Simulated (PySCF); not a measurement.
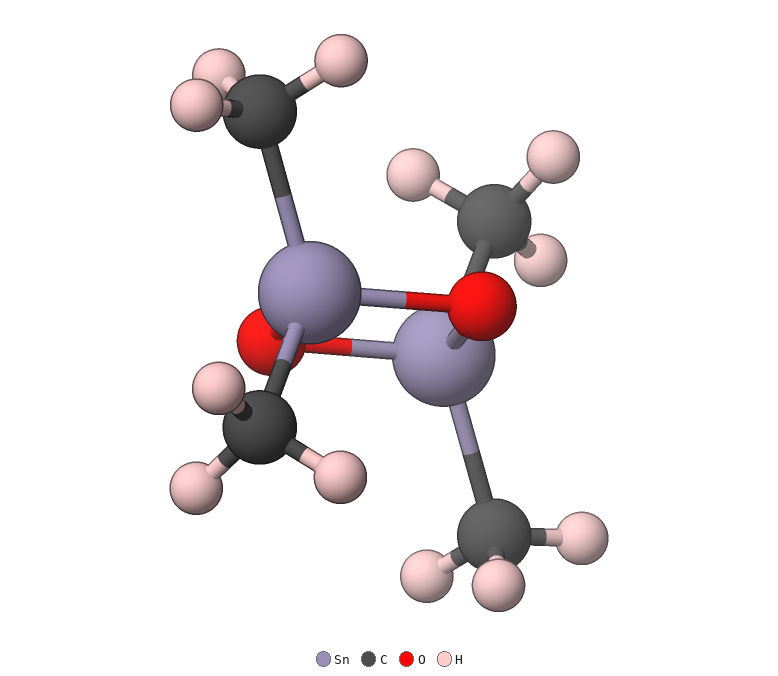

The geometry was computed by an optimisation with PBE0-D3(BJ)/def2-SVP. No frequency run is at hand to confirm it as a minimum. Method: PBE0/def2-SVPD, gas phase, core potentials on Sn (PySCF 2.14.0). Excitations: vertical, linear response.

**Give the lowest vertical singlet excitation at this level.**

5.43 eV.

**Give the brightest of the 10 lowest singlets at this level.**

5.60 eV.

**Give the HOMO energy (Kohn–Sham orbital) at this level.**

−7.04 eV.

**Give the mean static polarisability at this level.**

130.2 bohr³.

The TDDFT PBE0/def2-SVPD run behind this (20 atoms in its input) took 2.7 min of wall time on one thread of Intel Xeon Platinum 8375C, with a peak memory of 1.5 GiB. The host was shared with other jobs.
